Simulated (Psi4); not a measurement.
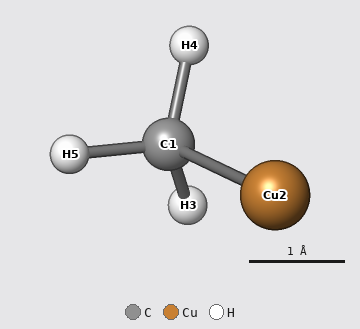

**Figure 1.** The structure (ball-and-stick view, seen at a tilt; atoms are numbered from 1 in the order of the input). Sticks mark near contacts. Bond lengths as drawn: C–Cu 1.90 Å and C–H 1.09 Å.

**Run report: CH₃Cu, single-point calculation**

The run: single-point calculation of CH₃Cu, SMILES [CH3][Cu]. Method and program: OLCCD/3-21G, RHF (Psi4 1.11).

The run did not end well. The geometry comes from this level: PBE0-D4/def2-TZVP.

## The input (calc.py)
```python
import psi4

psi4.set_memory('1600 MB')
psi4.set_num_threads(1)
psi4.core.set_output_file('psi4.out', False)

with open('ch3cu.xyz') as f:
    atoms = ''.join(f.readlines()[2:])
m = psi4.geometry('0 1\n' + atoms + 'symmetry c1')

options = {'basis': '3-21G', 'reference': 'rhf', 'scf_type': 'df', 'freeze_core': True, 'cc_type': 'df', 'diis': False, 'scf_initial_accelerator': 'none', 'guess': 'core', 'maxiter': 100}
psi4.set_options(options)

E = psi4.energy('olccd')
print(f'total energy {E:.8f} hartree = {E * 27.211386:.5f} eV')
for k, v in sorted(psi4.core.scalar_variables().items()):
    print(f'{k:45s} {v:18.10f}')
```

## File ch3cu.xyz
```
5
CH3Cu
C     -0.150500    -0.011200    -0.063800
Cu     1.645400    -0.050900     0.557400
H     -0.698700    -0.835400     0.396000
H     -0.148200    -0.119400    -1.149800
H     -0.598100     0.943200     0.218900
```

Machine: 1 thread of Intel Xeon (Granite Rapids), 12 GiB of memory available, shared host.

Command:
```bash
python calc.py
```

## The program's output
```
For method 'OLCCD', SCF Algorithm Type (re)set to DISK_DF.

   => Loading Basis Set <=

    Name: 3-21G
    Role: ORBITAL
    Keyword: BASIS

         ---------------------------------------------------------
                                   SCF
                              RHF Reference
                        1 Threads,   1525 MiB Core
         ---------------------------------------------------------

  ==> Geometry <==

    Molecular point group: c1
    Full point group: C1

    Geometry (in Angstrom), charge = 0, multiplicity = 1:

       Center              X                  Y                   Z               Mass
    ------------   -----------------  -----------------  -----------------  -----------------
         C           -1.436941307487     0.031764403753    -0.497038497715    12.000000000000
         CU           0.358958692513    -0.007935596247     0.124161502285    62.929597720000
         H           -1.985141307487    -0.792435596247    -0.037238497715     1.007825032230
         H           -1.434641307487    -0.076435596247    -1.583038497715     1.007825032230
         H           -1.884541307487     0.986164403753    -0.214338497715     1.007825032230

  Running in c1 symmetry.

  Rotational constants: A =      5.21897  B =      0.34376  C =      0.34376 [cm^-1]
  Rotational constants: A = 156460.65691  B =  10305.61179  C =  10305.56666 [MHz]
  Nuclear repulsion =   76.642778435516746

  Charge       = 0
  Multiplicity = 1
  Electrons    = 38
  Nalpha       = 19
  Nbeta        = 19

  ==> Algorithm <==

  SCF Algorithm Type is DISK_DF.
  DIIS disabled.
  MOM disabled.
  Fractional occupation disabled.
  Guess Type is CORE.
  Energy threshold   = 1.00e-08
  Density threshold  = 1.00e-08
  Integral threshold = 1.00e-12

  ==> Primary Basis <==

  Basis Set: 3-21G
    Blend: 3-21G
    Number of shells: 22
    Number of basis functions: 44
    Number of Cartesian functions: 44
    Spherical Harmonics?: false
    Max angular momentum: 2

   => Loading Basis Set <=

    Name: (3-21G AUX)
    Role: JKFIT
    Keyword: DF_BASIS_SCF

  ==> Integral Setup <==

  ==> DiskDFJK: Density-Fitted J/K Matrices <==

    J tasked:                  Yes
    K tasked:                  Yes
    wK tasked:                  No
    Integrals threads:           1
    Memory [MiB]:             1144
    Algorithm:                Core
    Integral Cache:           SAVE
    Schwarz Cutoff:          1E-12
    Fitting Condition:       1E-10

   => Auxiliary Basis Set <=

  Basis Set: (3-21G AUX)
    Blend: DEF2-UNIVERSAL-JKFIT
    Number of shells: 101
    Number of basis functions: 526
    Number of Cartesian functions: 526
    Spherical Harmonics?: false
    Max angular momentum: 6

  Minimum eigenvalue in the overlap matrix is 6.1898948982E-03.
  Reciprocal condition number of the overlap matrix is 1.5213625026E-03.
    Using symmetric orthogonalization.

  ==> Pre-Iterations <==

  SCF Guess: Core (One-Electron) Hamiltonian.

   -------------------------------------------------------
    Irrep   Nso     Nmo     Nalpha   Nbeta   Ndocc  Nsocc
   -------------------------------------------------------
     A         44      44      19      19      19       0
   -------------------------------------------------------
    Total      44      44      19      19      19       0
   -------------------------------------------------------

  ==> Iterations <==

                           Total Energy        Delta E     RMS |[F,P]|

   @DF-RHF iter   1: -1595.70654065925260   -1.59571e+03   2.88426e-01
   @DF-RHF iter   2: -1490.91487274120345    1.04792e+02   1.57343e-01
   @DF-RHF iter   3: -1602.31739387418838   -1.11403e+02   2.22725e-01
   @DF-RHF iter   4: -1489.31211123607181    1.13005e+02   1.53586e-01
   @DF-RHF iter   5: -1559.04106759627120   -6.97290e+01   1.71374e-01
   @DF-RHF iter   6: -1474.17395242765770    8.48671e+01   1.41876e-01
   @DF-RHF iter   7: -1559.03979302162452   -8.48658e+01   1.71350e-01
   @DF-RHF iter   8: -1474.17525178187611    8.48645e+01   1.41877e-01
   @DF-RHF iter   9: -1559.03978740462458   -8.48645e+01   1.71350e-01
   @DF-RHF iter  10: -1474.17525135441406    8.48645e+01   1.41877e-01
[... 80 lines of further cycles ...]
   @DF-RHF iter  91: -1559.03978738369574   -8.48645e+01   1.71350e-01
   @DF-RHF iter  92: -1474.17525135277924    8.48645e+01   1.41877e-01
   @DF-RHF iter  93: -1559.03978738369460   -8.48645e+01   1.71350e-01
   @DF-RHF iter  94: -1474.17525135278061    8.48645e+01   1.41877e-01
   @DF-RHF iter  95: -1559.03978738369506   -8.48645e+01   1.71350e-01
   @DF-RHF iter  96: -1474.17525135277810    8.48645e+01   1.41877e-01
   @DF-RHF iter  97: -1559.03978738369619   -8.48645e+01   1.71350e-01
   @DF-RHF iter  98: -1474.17525135277742    8.48645e+01   1.41877e-01
   @DF-RHF iter  99: -1559.03978738369597   -8.48645e+01   1.71350e-01
   @DF-RHF iter 100: -1474.17525135277810    8.48645e+01   1.41877e-01

PsiException: Could not converge SCF iterations in 100 iterations.

  Failed to converge.
```

## Standard output
```
Traceback (most recent call last):
  [frames left out]
psi4.driver.p4util.exceptions.SCFConvergenceError: Could not converge SCF iterations in 100 iterations.
```

## Outcome

| quantity | value |
| --- | --- |
| outcome | not converged |
| wall time | 2.4 s |
| peak memory | 0.17 GiB |

## Diagnosis

Some settings of this run were drawn to be unusual or wrong (diis set to false; scf_initial_accelerator set to none; guess set to core; maxiter set to 100). The run did not converge: “psi4.driver.p4util.exceptions.SCFConvergenceError: Could not converge SCF iterations in 100 iterations.” Its last values aren't those of a finished run.
